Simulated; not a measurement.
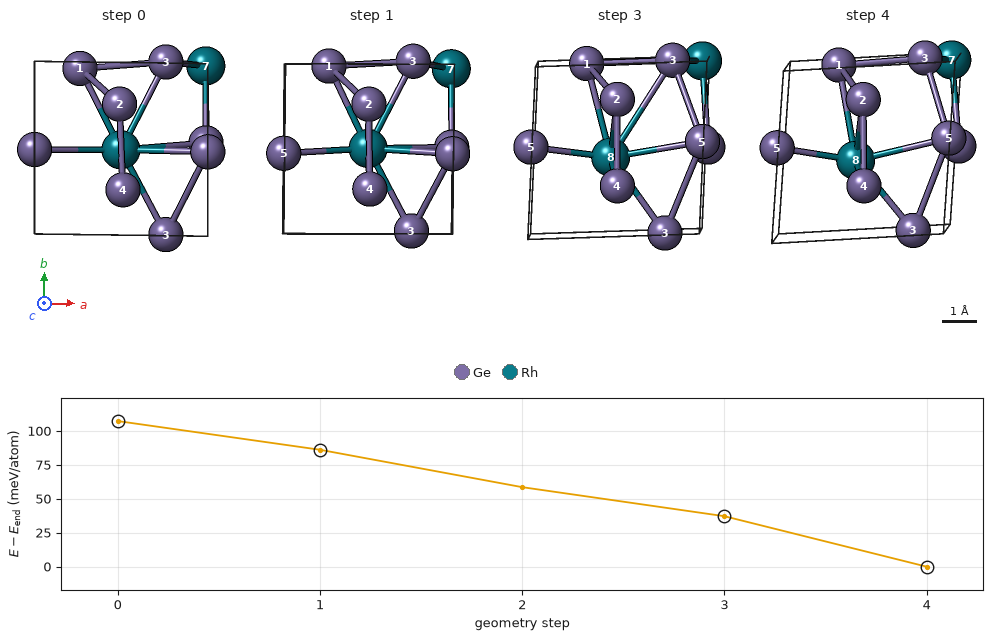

Frames of a relaxation of crystalline Ge3Rh (a generated structure, set up in P1) (coarse preliminary run), marked on the history of the run. Style: ball-and-stick. Shown: the cell of the calculation, along the c axis.

Level of theory: DFT PBE, scalar-relativistic, plane waves, PAW. Settings: plane-wave cutoff 420 eV; k-point mesh 4 × 4 × 4; occupations gaussian; smearing width 0.2 eV; no spin polarisation; cell and atoms relaxed; force threshold 0.025 eV/Å; at most 60 steps.

**Describe the path.**

The run was cut off at its time limit before the relaxation converged, so the last structure is only a point on the way. Over 4 geometry steps the energy falls by 107 meV per atom. The largest force component goes from 1.5 to 0.62 eV/Å. The pressure goes from −2.61 to −2.13 GPa. The largest move relative to the cell is that of a Ge atom, 0.60 Å along [1 −2 −2]. Largest moves by element: Ge 0.60 Å, Rh 0.51 Å. Cell: a 5.228 → 5.200 Å (−0.6 %), b 5.208 → 5.227 Å (+0.4 %), c 5.204 → 5.274 Å (+1.3 %), α 90.8° → 97.3°, β 91.8° → 96.5°, γ 90.7° → 82.6°. Volume −0.9 %. Some distances before and after: Ge–Rh 2.929 → 3.802 Å, Ge–Rh 3.008 → 3.846 Å, Ge–Rh 3.037 → 3.799 Å, Ge–Rh 2.989 → 3.747 Å. Among the angles between lasting bonds that change: Ge–Ge–Rh 60.3° → 91.2°, Ge–Ge–Rh 122.4° → 96.0°, Ge–Ge–Rh 126.9° → 101.6°. The space group stays P1 (No. 1). From step 0 to 1: a Ge atom moves most (0.19 Å), volume −7.6 %, energy −21.2 meV per atom. From step 1 to 3: a Rh atom moves most (0.40 Å), volume +7.4 %, energy −49.0 meV per atom. From step 3 to 4: Rh atoms move most (0.14 Å), volume −0.2 %, energy −37.2 meV per atom.

Time and hardware: the PBE cell relaxation behind this (8 atoms in its input) was stopped at its time limit after 5 min of wall time on one thread of AMD EPYC 7R43 (Zen 3), with a peak memory of 0.61 GiB. The command was `dft run input.yaml --threads 1 --pin off --max-ram 2048MiB --backend cpu --events-out ev --progress --plain --runs-dir out`. The host was shared, so the time is rough. The program was a development build.
